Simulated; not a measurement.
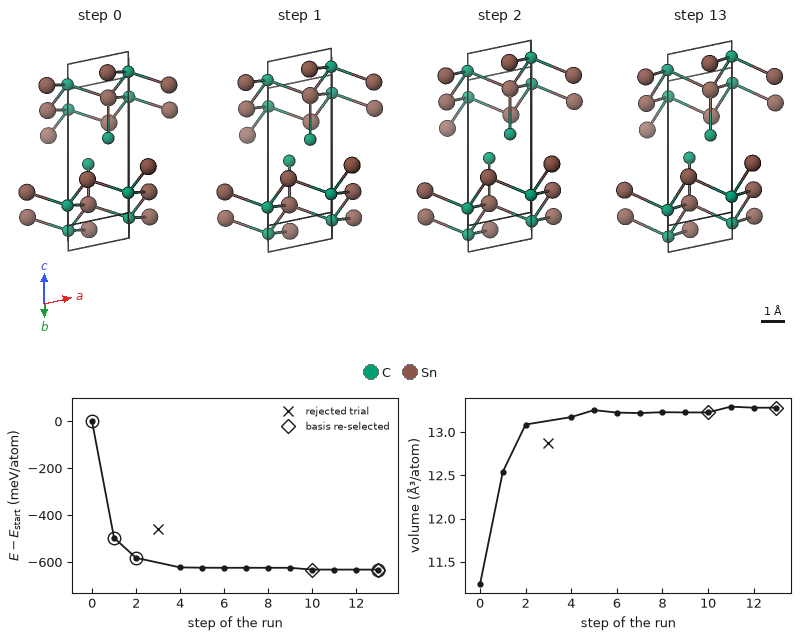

Frames of a relaxation of a crystal of SnC2 (a generated structure, set up in P-3m1), marked on the history of the run. A ball-and-stick model of the cell of the calculation, seen from a free direction.

Level of theory: DFT, PBE, plane waves, PAW.

The input:
```yaml
crystal:
  lattice:
    - [3.168006734, 0.0, 0.0]
    - [-1.584003367, 2.743574311, 0.0]
    - [0.0, 0.0, 7.76]
  atoms:
    - { symbol: C, position: [0.0, 0.0, 0.875] }
    - { symbol: C, position: [0.6666666667, 0.3333333333, 0.5416666667] }
    - { symbol: Sn, position: [0.3333333333, 0.6666666667, 0.2083333333] }
    - { symbol: Sn, position: [0.6666666667, 0.3333333333, 0.7916666667] }
    - { symbol: C, position: [0.3333333333, 0.6666666667, 0.4583333333] }
    - { symbol: C, position: [0.0, 0.0, 0.125] }
kpoints:
  mp_grid: { grid: [12, 12, 4] }
hamiltonian:
  xc: pbe
scf:
  occupations: { method: fermi_dirac, width: 0.02 }
relax:
  f_tol: 0.005
  cell: {}
```

Run as
```bash
dft run input.yaml --threads 4 --pin off --max-ram 6451MiB --backend cpu --events-out ev --progress --plain --runs-dir out
```

What happens along the run?

Answer. The largest moves relative to the cell, 0.28 Å, are those of C1 and C6. C1 goes along +c. Sn stays in place. The volume changes by +18.2 %, with a = b 3.168 → 3.343 Å (+5.5 %), c 7.760 → 8.234 Å (+6.1 %). Some distances before and after: C1–C6 1.940 → 1.496 Å, C2–Sn4 1.940 → 2.182 Å, C1–Sn4 1.940 → 2.159 Å. New near contacts form, among them: C1–C6 (1.94 → 1.50 Å). Bond angles that change, for instance: Sn3–C6–Sn3 109.5° → 101.5°, C6–Sn3–C6 109.5° → 101.5°, C5–Sn3–C6 109.5° → 116.6°. The space group stays P-3m1 (No. 164). After 10 accepted moves (13 points after the start) the energy has fallen by 632 meV per atom. Largest force component: 6.2 eV/Å at the start, 0.00032 eV/Å at the end. The pressure goes from 49.36 to 0.01 GPa. The line search rejected the trial step at point 3 of the run, counted from 0. At 2 points the geometry stayed and the basis and grid were re-selected for the new cell (energy shift of 7.7 meV per atom at most each time). The run took 26 s on 4 threads of Arm Neoverse V1, with other jobs on the host, peak memory 0.47 GiB. Energy changes below include the shifts from bases selected anew. From step 0 to 1: C atoms move most (0.13 Å), volume +11.6 %, energy −496 meV per atom. From step 1 to 2: C atoms move most (0.09 Å), volume +4.4 %, energy −85.1 meV per atom. From step 2 to 13: C atoms move most (0.08 Å), volume +1.5 %, energy −50.2 meV per atom.
